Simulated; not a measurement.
# Os/1 ML Cr on Os(0001), hcp site, 2 substrate layers: parallel and opposed starts

Wanted: the moments of Os/1 ML Cr on Os(0001), hcp site, 2 substrate layers and the energy of each order that was tried.

Main program and level: unnamed code; PBE; plane-wave spin-polarised DFT, collinear, PAW, relaxation of atoms; PAW set soft_1.

## (1) The structure

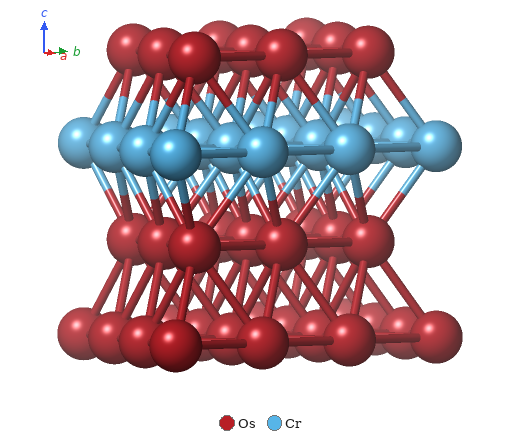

The starting structure, seen from the side, with the c axis up (osmium red, chromium blue). 3×3×1 cells are drawn. Some periodic images of atoms are drawn too.

The cell holds 4 atoms: 3 Os and 1 Cr. Its edges and angles: a = 2.734 Å, b = 2.734 Å, c = 20.410 Å, α = 90.0°, β = 90.0°, γ = 120.0°. pseudomorphic film on the measured substrate lattice, hard-sphere layer spacings, unrelaxed, 14 A of vacuum. Vacuum lies along c.

As a file:

```cif
data_structure
_symmetry_space_group_name_H-M 'P 1'
_symmetry_Int_Tables_number 1
_cell_length_a 2.7341
_cell_length_b 2.7341
_cell_length_c 20.4096
_cell_angle_alpha 90.000
_cell_angle_beta 90.000
_cell_angle_gamma 120.000
_cell_volume 132.13
loop_
_atom_site_label
_atom_site_type_symbol
_atom_site_fract_x
_atom_site_fract_y
_atom_site_fract_z
_atom_site_occupancy
Os1 Os 0.00000 0.00000 0.34298 1
Os2 Os 0.66667 0.33333 0.44880 1
Cr3 Cr 0.00000 0.00000 0.55291 1
Os4 Os 0.66667 0.33333 0.65702 1
```

## (2) A first, coarse relaxation

The atoms that the input leaves free are moved downhill until their forces fall under the threshold; the cell stays fixed.

input.yaml

```yaml
crystal:
  lattice:
    - [2.7341, 0.0, 0.0]
    - [-1.36705, 2.3678, 0.0]
    - [0.0, 0.0, 20.409606]
  atoms:
    - { symbol: Os, position: [0.0, 0.0, 0.342976] }
    - { symbol: Os, position: [0.666667, 0.333333, 0.448801] }
    - { symbol: Cr, position: [0.0, 0.0, 0.552913], spin: 2.5 }
    - { symbol: Os, position: [0.666667, 0.333333, 0.657024] }
magnetization:
  spin_polarized: true
kpoints:
  mp_grid: { grid: [10, 10, 1] }
hamiltonian:
  xc: pbe
  pseudopotentials: { kind: paw, paw: { folder: soft_1 } }
scf:
  occupations: { method: fermi_dirac, width: 0.1 }
  lower_state_search: "off"
relax:
  adjacent_minimum: "off"
  f_tol: 0.05
  max_steps: 40
```

On the command line:

```sh
dft run input.yaml --threads 4 --pin off --max-ram 8192MiB --backend cpu --events-out ev --progress --plain --runs-dir out
```

Numbers of over 12 decimals in the logs are rounded to 6 here.

What it wrote:

```text
Warning: the atoms were moved onto the symmetric positions of the space group found under crystal.symmetry.tolerance 1.0e-5 (fractional; no operation is sought that the atoms, as they stand in a round, miss by more than twice it, and no atom is moved by as much as it), and the run uses the moved positions. Before a round's move an operation carried an atom to 1.37e-6 Å from where it should land, the largest such dist [...]
Engine: dft, aarch64-unknown-linux-gnu
Pseudopotentials: kind: paw
Pseudopotential: Os, paw, valence charge 16, recommended cutoff 420 eV (normal), soft_1/Os.paw
Pseudopotential: Cr, paw, valence charge 14, recommended cutoff 420 eV (normal), soft_1/Cr.paw
Functional definition: PBE
  parameter kappa = 0.804
  parameter beta = 0.066725
  exchange = pbe_x(kappa = kappa, mu = beta*pi^2/3)
  correlation = pbe_c(beta = beta)
Crystal: 4 atoms, lattice volume = 132.128 Å³
Basis set: ecut = 420 eV, 2607 PW (Γ), exchange–correlation on 40×40×288 points (8 copies of the dense FFT grid, shifted against one another)
Bands: 39, of which v1, the nominal top of the filled ones, is band 31 counted from 1 (30 counted from 0)
Symmetry: 6 space group operations
Space group: P3m1 (ITA 156), of the structure as read, at distance tolerance 5.1e-5 Å
Magnetic group: BNS 156.49 (UNI 1279), of the structure as read, at distance tolerance 5.1e-5 Å
k-points: 14 of 100 (time reversal used)
Non-local potential: Os, projectors of the file, l = 0: 3, l = 1: 2, l = 2: 2, l = 3: 1
Non-local potential: Cr, projectors of the file, l = 0: 3, l = 1: 2, l = 2: 3, l = 3: 1
PAW form: soft (Blöchl's): semilocal exchange-correlation on the pseudo side does not see the compensation charge
PAW one-centre angular grid: Os, 590 points (default); XC on 64 Gauss nodes
PAW one-centre angular grid: Cr, 590 points (default); XC on 64 Gauss nodes
Initial density: superposition of atomic densities (neutral atoms: chi_scale 0, normalization atom)
Starting moments: Σ|m| = 2.5 μB on 1 of 4 sites
Initial wavefunctions: pseudopotential atomic-orbital guess
Functional: x = pbe(κ = 0.804, μ = 0.219515), c = pbe(β = 0.066725)
SCF iter   1: F=—  HF=-37536.768694 eV  |F-HF|=—  |Δ(HF+E_count)|=         —  Δρ=1.18e-1 (↑1.18e-1 ↓3.30e-2)  dr2=4.62e1  dr2_m=2.91e0  M=0.942 μB ∫|m|=1.413 μB  β_m=0.30  ethr=3.10e-3  ⟨swp⟩=7.9  Hψ=4805  notcnv=0
preconditioner: auto → LDOS  [metal: Δε(μ)=0.051 eV  Ē_g=5.862 eV  σ=0.100 eV  W_gap=0.13  n_scr=14 (ndim 8)  ℏωp=17.7 eV  f_vac=0.499  D(μ)=3.39/eV (n_scr^D=12)]
spin=Collinear: LDOS preconditioning applied to the charge; magnetization (m = ρ↑ − ρ↓) channel mixes plain (no charge-response kernel on spin).
SCF iter   2: F=—  HF=-37533.388952 eV  |F-HF|=—  |Δ(HF+E_count)|=    3.38e0  Δρ=5.10e-2 (↑5.10e-2 ↓1.62e-2)  dr2=8.78e0  dr2_m=7.36e-1  M=1.183 μB ∫|m|=1.640 μB  β_m=0.30  ethr=3.10e-3  ⟨swp⟩=3.0  Hψ=2457  notcnv=0  defer=5
SCF iter   3: F=—  HF=-37532.944962 eV  |F-HF|=—  |Δ(HF+E_count)|=   4.44e-1  Δρ=2.37e-2 (↑8.67e-3 ↓2.37e-2)  dr2=1.24e0  dr2_m=2.30e-1  M=1.161 μB ∫|m|=1.711 μB  β_m=0.30  ethr=3.10e-3  ⟨swp⟩=3.5  Hψ=2261  notcnv=0  defer=5
SCF iter   4: F=—  HF=-37532.962558 eV  |F-HF|=—  |Δ(HF+E_count)|=   1.76e-2  Δρ=2.12e-2 (↑2.12e-2 ↓1.07e-2)  dr2=6.05e-1  dr2_m=2.69e-1  M=1.017 μB ∫|m|=1.554 μB  β_m=0.30  ethr=2.00e-3  ⟨swp⟩=2.7  Hψ=1639  notcnv=0
SCF iter   5: F=—  HF=-37532.965351 eV  |F-HF|=—  |Δ(HF+E_count)|=   2.79e-3  Δρ=1.33e-2 (↑1.07e-2 ↓1.33e-2)  dr2=6.26e-2  dr2_m=1.71e-1  M=0.930 μB ∫|m|=1.489 μB  β_m=0.30  ethr=9.76e-4  ⟨swp⟩=2.3  Hψ=1423  notcnv=0
SCF iter   6: F=—  HF=-37532.991544 eV  |F-HF|=—  |Δ(HF+E_count)|=   2.62e-2  Δρ=1.24e-2 (↑8.50e-3 ↓1.24e-2)  dr2=6.09e-2  dr2_m=1.31e-1  M=0.848 μB ∫|m|=1.411 μB  β_m=0.30  ethr=1.01e-4  ⟨swp⟩=1.9  Hψ=1421  notcnv=0
[...]
SCF iter  19: F=—  HF=-37533.099696 eV  |F-HF|=—  |Δ(HF+E_count)|=   8.76e-5  Δρ=2.58e-4 (↑2.48e-4 ↓2.58e-4)  dr2=3.54e-4  dr2_m=1.02e-5  M=-0.003 μB ∫|m|=0.012 μB  β_m=0.76  ethr=1.33e-8  ⟨swp⟩=3.9  Hψ=2573  notcnv=0
SCF iter  20: F=—  HF=-37533.099671 eV  |F-HF|=—  |Δ(HF+E_count)|=   2.43e-5  Δρ=9.43e-5 (↑9.43e-5 ↓7.50e-5)  dr2=6.97e-5  dr2_m=6.33e-6  M=-0.008 μB ∫|m|=0.012 μB  β_m=0.88  ethr=1.33e-8  ⟨swp⟩=3.3  Hψ=2388  notcnv=0
iter 21 did not close the SCF: its close was put off for a magnetic moment that had not settled (scf_convergence_deferred on its scf_iter line)
SCF iter  21: F=-37533.099677 eV  HF=-37533.099679 eV  |F-HF|=2.50e-6  |Δ(HF+E_count)|=   8.10e-6  Δρ=2.65e-5 (↑2.65e-5 ↓1.80e-5)  dr2=3.12e-6  dr2_m=2.01e-7  M=-0.001 μB ∫|m|=0.001 μB  β_m=0.75  ethr=1.33e-8  ⟨swp⟩=4.0  Hψ=2957  notcnv=0
iter 22 did not close the SCF: its close was put off for a magnetic moment that had not settled (scf_convergence_deferred on its scf_iter line)
SCF iter  22: F=-37533.099679 eV  HF=-37533.099679 eV  |F-HF|=3.00e-7  |Δ(HF+E_count)|=   4.51e-7  Δρ=1.14e-5 (↑1.14e-5 ↓1.12e-5)  dr2=4.64e-7  dr2_m=8.07e-8  M=-0.000 μB ∫|m|=0.001 μB  β_m=0.76  ethr=5.03e-9  ⟨swp⟩=1.0  Hψ=2899  notcnv=0
SCF iter  23: F=-37533.099679 eV  HF=-37533.099679 eV  |F-HF|=2.15e-8  |Δ(HF+E_count)|=   1.02e-7  Δρ=4.56e-6 (↑2.15e-6 ↓4.56e-6)  dr2=3.53e-8  dr2_m=1.05e-8  M=-0.000 μB ∫|m|=0.000 μB  ethr=7.49e-10  ⟨swp⟩=1.0  Hψ=3227  notcnv=0
WARN: the starting moments were not kept: the SCF closed with an absolute magnetisation of 2.4e-4 μB, where they sum to 2.5 μB in size (1 site). That is at most 0.1 of that sum. Measured as dr2_m measures the in/out step, that magnetisation stands 1.0e-8 eV from none, at or under the dr2_threshold of 6.3e-5 eV: it is no larger than a step whose dr2_m would equal this threshold. The system may hold no moment; this SCF [...]
SCF 1 converged in 23 iterations: F = -37533.099679 eV  dr2 = 3.53e-8
[...]
relax step   1: F+E_penalty+E_count = -37533.09967906 eV  Δ(F+E_penalty+E_count) = +0.000e0 eV  max|allowed force component| = 1.587e0 eV/Å  Δτ_max = 0.0000 Å  (23 SCF iters, dr2 threshold 6.25e-5 eV, accepted)
[...]
relax step   2: F+E_penalty+E_count = -37533.25297020 eV  Δ(F+E_penalty+E_count) = -1.533e-1 eV  max|allowed force component| = 6.632e-1 eV/Å  Δτ_max = 0.1960 Å  (8 SCF iters, dr2 threshold 1.00e-4 eV, accepted)
[...]
relax step   4: F+E_penalty+E_count = -37533.28569378 eV  Δ(F+E_penalty+E_count) = -3.153e-4 eV  max|allowed force component| = 9.639e-3 eV/Å  Δτ_max = 0.0049 Å  (10 SCF iters, accepted)
SCF converged after 10 iterations
Magnetization: -0.0000 μB (31.0000 up, 31.0000 down)
Absolute magnetization: 0.0000 μB (∫|ρ↑−ρ↓|, with the PAW one-centre terms)
Spin contamination: 0.0000 ħ² per cell (⟨S²⟩ above its minimum at these occupations)
Per-site moments (μB) at R_I (Å): [(9.038315212750823e-7, 1.080356), (1.604184758286717e-6, 1.080356), (-9.913722720700785e-6, 1.033886), (3.7537499838017306e-6, 1.033886)]
Free energy (F): -37533.285694 eV
Harris-Foulkes:  -37533.285694 eV  (|F-HF|=5.09e-11)
Internal energy: -37533.160365 eV  (E = F + TS)
E sigma→0 (E₀):  -37533.223029 eV
Entropy (-TS):   -0.125329 eV (-31.332 meV/atom)
Fermi energy:    7.003988 eV
--- Per-component energies (eV) ---
  E_band       = -1401.804989
  E_kinetic    = 1771.002260
  E_local      = -69033.347624  (includes V_loc(G=0)·N_el)
  E_nonlocal   = 632.964914
  E_hartree    = 33563.392974
  E_xc         = -813.464819
  E_vxc        = -880.721356  (∫ρ·V_xc dr)
  E_paw        = -28359.842788  (= ΣΔE_a)
  E_vpaw       = -1018.491837  (= ΣTr[D̂ρ^β])
  E_aug_tail   = 0.002283  (compensation charges beyond the density's cutoff)
  E_ewald      = 24706.132435
  E_smearing   = -0.125329  (= −TS)
  E_closure    = -0.000000  (closes the sum)
  Σ components = -37533.285694   (vs F -37533.285694, Δ=0.00e0)
--- Forces (eV/Å), atoms counted from 1 ---
  atom   1  Os     0.00000000    -0.00000000     0.00221911
  atom   2  Os     0.00000000     0.00000000    -0.00778267
  atom   3  Cr     0.00000000    -0.00000000     0.00963405
  atom   4  Os     0.00000000     0.00000000    -0.00409023
  max |Σ_I F_I| component: 1.97e-5 eV/Å
--- Relaxed structure (4 steps of the walk, 4 accepted, 0 SCFs on fresh bases) ---
  F+E_penalty+E_count = -37533.28569378 eV   max|allowed force component| = 9.639e-3 eV/Å
  atoms:
    - { symbol: Os, position: [-2.7755575615628914e-17, 1.8503725900345816e-17, 0.347050] }
    - { symbol: Os, position: [0.666667, 0.333333, 0.449447] }
    - { symbol: Cr, position: [-2.7755575615628914e-17, 1.8503725900345816e-17, 0.554914] }
    - { symbol: Os, position: [0.666667, 0.333333, 0.650303] }
```

Run time: 16 s. Hardware: 4 threads of Arm Neoverse V2, shared host; peak memory 0.47 GiB.

The steps of the relaxation:

| step | energy less that of the first step (eV) | largest force component (eV/Å) |
| --- | --- | --- |
| 1 | 0.0000 | 1.5872 |
| 2 | -0.1533 | 0.6632 |
| 3 | -0.1857 | 0.0856 |
| 4 | -0.1860 | 0.0096 |

The run keeps the 6 symmetry operations that it works with, so distortions that break them were not tested.

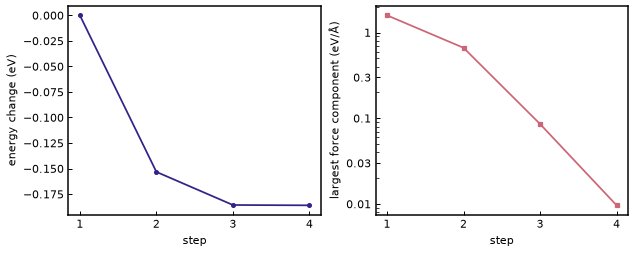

Energy and largest force along the relaxation.

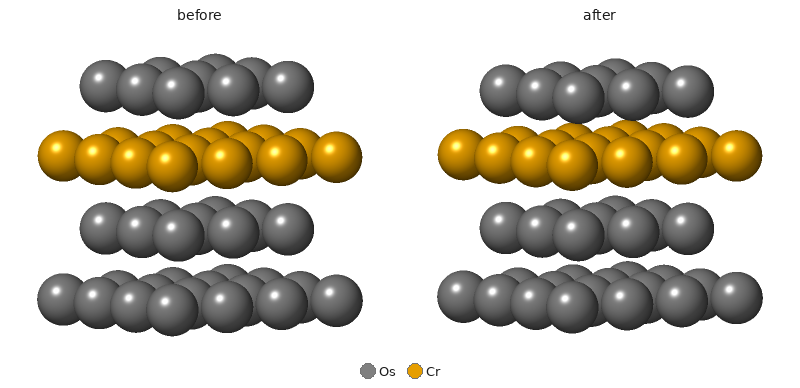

The structure before and after the relaxation, drawn at the same scale.

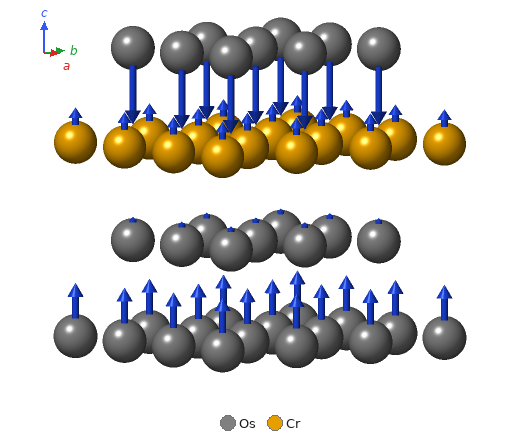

Displacements in the relaxation, exaggerated; the longest in the cell stands for 0.14 Å. 3×3×1 cells are drawn. Some periodic images of atoms are drawn too.

The atoms that moved most (Å):

| atom | dx | dy | dz | length |
| --- | --- | --- | --- | --- |
| Os4 | 0.000 | 0.000 | -0.137 | 0.137 |
| Os1 | 0.000 | 0.000 | 0.083 | 0.083 |
| Cr3 | 0.000 | 0.000 | 0.041 | 0.041 |
| Os2 | 0.000 | 0.000 | 0.013 | 0.013 |

The relaxed structure:

```xyz
4
Lattice="2.7341 0.0000 0.0000 -1.3670 2.3678 0.0000 0.0000 0.0000 20.4096" Properties=species:S:1:pos:R:3
Os    0.0000    0.0000    7.0832
Os    1.3670    0.7893    9.1730
Cr    0.0000    0.0000   11.3256
Os    1.3670    0.7893   13.2724
```

The relaxation ends 47 meV an atom lower, with a largest force component of 0.0096 eV/Å.

## (3) Relaxation

Starting from the last geometry, the atoms are relaxed further.

input.yaml, the sections that differ from step 2:

```yaml
crystal:
  lattice:
    - [2.73409997, 0.0, 0.0]
    - [-1.36704998, 2.36780003, 0.0]
    - [0.0, 0.0, 20.409606]
  atoms:
    - { symbol: Os, position: [0.0, 0.0, 0.34705006] }
    - { symbol: Os, position: [0.66666667, 0.33333333, 0.44944728] }
    - { symbol: Cr, position: [0.0, 0.0, 0.5549139], spin: 2.5 }
    - { symbol: Os, position: [0.66666667, 0.33333333, 0.65030275] }
kpoints:
  mp_grid: { grid: [14, 14, 1] }
relax:
  adjacent_minimum: "off"
  f_tol: 0.01
  max_steps: 60
# magnetization, hamiltonian, scf: as in step 2
```

What it wrote:

```text
[...]
Crystal: 4 atoms, lattice volume = 132.128 Å³
Basis set: ecut = 420 eV, 2607 PW (Γ), exchange–correlation on 40×40×288 points (8 copies of the dense FFT grid, shifted against one another)
Bands: 39, of which v1, the nominal top of the filled ones, is band 31 counted from 1 (30 counted from 0)
Symmetry: 6 space group operations
[...]
k-points: 24 of 196 (time reversal used)
[...]
Starting moments: Σ|m| = 2.5 μB on 1 of 4 sites
[...]
SCF iter   1: F=—  HF=-37536.833524 eV  |F-HF|=—  |Δ(HF+E_count)|=         —  Δρ=1.14e-1 (↑1.14e-1 ↓3.14e-2)  dr2=3.81e1  dr2_m=2.86e0  M=0.922 μB ∫|m|=1.417 μB  β_m=0.30  ethr=3.10e-3  ⟨swp⟩=8.3  Hψ=8749  notcnv=0
[...]
SCF iter  22: F=-37533.304825 eV  HF=-37533.304825 eV  |F-HF|=6.93e-9  |Δ(HF+E_count)|=   1.38e-8  Δρ=1.14e-6 (↑1.10e-6 ↓1.14e-6)  dr2=8.38e-9  dr2_m=6.29e-10  M=0.000 μB ∫|m|=0.000 μB  ethr=1.18e-11  ⟨swp⟩=1.0  Hψ=6086  notcnv=0
[...]
SCF 1 converged in 22 iterations: F = -37533.304825 eV  dr2 = 8.38e-9
[...]
relax step   1: F+E_penalty+E_count = -37533.30482542 eV  Δ(F+E_penalty+E_count) = +0.000e0 eV  max|allowed force component| = 1.096e-1 eV/Å  Δτ_max = 0.0000 Å  (22 SCF iters, dr2 threshold 2.50e-6 eV, accepted)
[...]
relax step   2: F+E_penalty+E_count = -37533.30503073 eV  Δ(F+E_penalty+E_count) = -2.053e-4 eV  max|allowed force component| = 7.271e-2 eV/Å  Δτ_max = 0.0073 Å  (8 SCF iters, dr2 threshold 7.50e-7 eV, accepted)
[...]
relax step   4: F+E_penalty+E_count = -37533.30521791 eV  Δ(F+E_penalty+E_count) = -5.602e-10 eV  max|allowed force component| = 9.958e-3 eV/Å  Δτ_max = 0.0000 Å  (3 SCF iters, accepted)
SCF converged after 3 iterations
Magnetization: -0.0000 μB (31.0000 up, 31.0000 down)
Absolute magnetization: 0.0000 μB (∫|ρ↑−ρ↓|, with the PAW one-centre terms)
[...]
Per-site moments (μB) at R_I (Å): [(8.131653334546312e-7, 1.081386), (-6.451678646981309e-7, 1.081386), (-4.493509863004516e-6, 1.031949), (3.097739907640943e-6, 1.031949)]
Free energy (F): -37533.305218 eV
[...]
Internal energy: -37533.184426 eV  (E = F + TS)
E sigma→0 (E₀):  -37533.244822 eV
Entropy (-TS):   -0.120792 eV (-30.198 meV/atom)
Fermi energy:    6.989632 eV
[...]
--- Forces (eV/Å), atoms counted from 1 ---
  atom   1  Os     0.00000000     0.00000000     0.00560976
  atom   2  Os     0.00000000     0.00000000    -0.00995817
  atom   3  Cr    -0.00000000     0.00000000     0.00688358
  atom   4  Os    -0.00000000     0.00000000    -0.00253678
  max |Σ_I F_I| component: 1.62e-6 eV/Å
--- Relaxed structure (4 steps of the walk, 4 accepted, 0 SCFs on fresh bases) ---
  F+E_penalty+E_count = -37533.30521791 eV   max|allowed force component| = 9.958e-3 eV/Å
  atoms:
[...]
- { symbol: Os, position: [0.666667, 0.333333, 0.449448] }
[...]
- { symbol: Os, position: [0.666667, 0.333333, 0.650230] }
```

The job ended after 22 s (4 threads; peak memory 0.52 GiB; 86 s of CPU time).

No atom moved by 0.005 Å in the relaxation.

[end of part 1 of 2]

[Logs and program files are shortened in this print: banners, set-up blocks, solver, clock and traceback lines can be left out without a mark of their own.]

[Logs are printed without paths, hosts, clocks, repeated set-up lines and the standing remarks that a program may print on its own settings, such as how far it seeks lower states.]

[Hosts, paths, dates, database ids (printed as entryN), source tags and the programs' standing remarks are cut or masked in the printed files.]

[Where a cell is said to come from a database of computed structures, the database is the Materials Project.]
